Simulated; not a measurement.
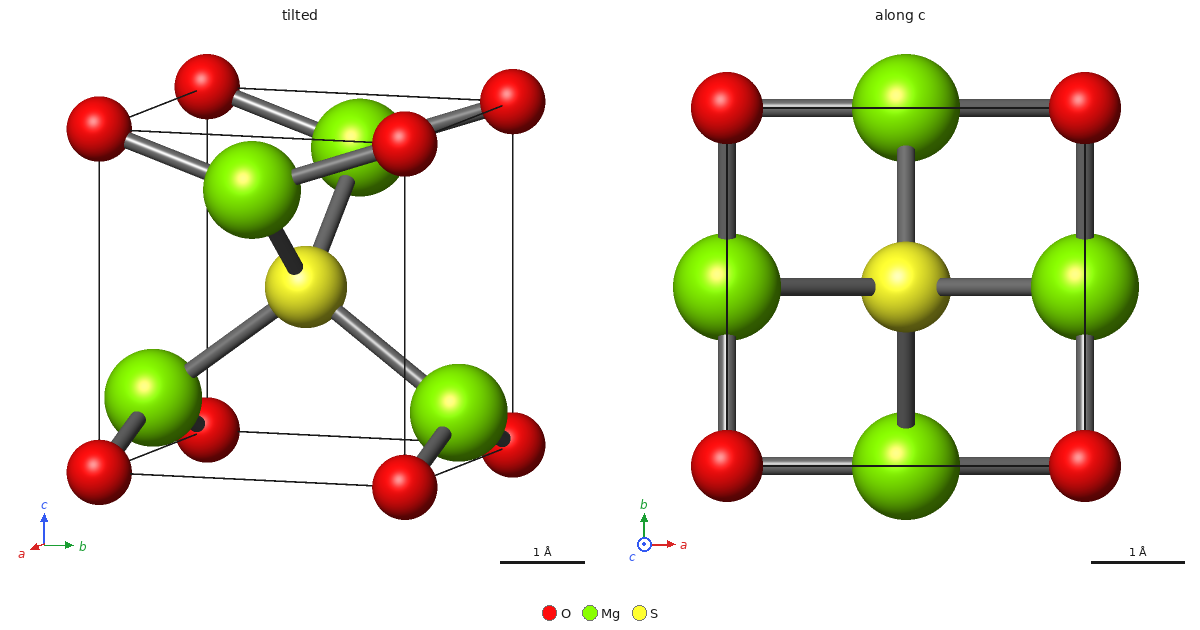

The figure gives a ball-and-stick picture of the atoms, viewed slightly off an axis and along the c axis. One conventional unit cell is framed, with atoms on its boundary repeated.

Mg2SO, space group P-4m2 (No. 115), a = 3.887 Å, b = 3.887 Å, c = 4.158 Å, α = 90.00°, β = 90.00°, γ = 90.00°. Its origin is a structure type filled with these elements by a generator (whether the compound takes this form wasn't checked). The cell was then strained or its atoms displaced on purpose. It was run through an electronic-structure code as a DFT input.

This one geometry was computed with an electronic-structure code (DFT, plane waves, PAW) at three levels of theory: HSE06, PBE and r2SCAN. It was relaxed with r2SCAN and then strained.

Which level gives the highest pressure at this volume, and what does that say about its equilibrium volume?

Answer. Highest: PBE (1.8 GPa), which points to the largest equilibrium volume. Lowest, with the smallest volume: HSE06 (-0.4 GPa) and r2SCAN (-0.3 GPa). Levels within 0.5 GPa of each other can't be told apart.

How does the band gap change with the level of theory?

Answer. PBE: a gap of 2.56 eV, direct; r2SCAN: a gap of 3.25 eV, indirect, though the smallest direct gap is only 4 meV larger; HSE06: a gap of 3.83 eV, direct.

Collect the results in a table.

Answer.
| level | cutoff (eV) | k-mesh of the run's cell | gap (eV) | pressure (GPa) |
| --- | --- | --- | --- | --- |
| HSE06 | 420 | 6×6×4 | 3.83 | -0.4 |
| PBE | 420 | 8×8×6 | 2.56 | 1.8 |
| r2SCAN | 500 | 8×8×6 | 3.25 | -0.3 |

Gaps are taken on the k-mesh, the band path or extra points of each run.

Wall-clock times with 4 atoms in the input: PBE single point, 4.3 s; r2SCAN single point, 9.1 s; HSE06 single point, 64 s. They ran on 4 threads of Arm Neoverse N1. Launch command: `dft run input.yaml --threads 4 --pin off --max-ram 3686MiB --backend cpu --events-out ev --progress --plain --runs-dir out`. This isn't a like-for-like benchmark. The hosts were shared with other jobs. The program was a development build.
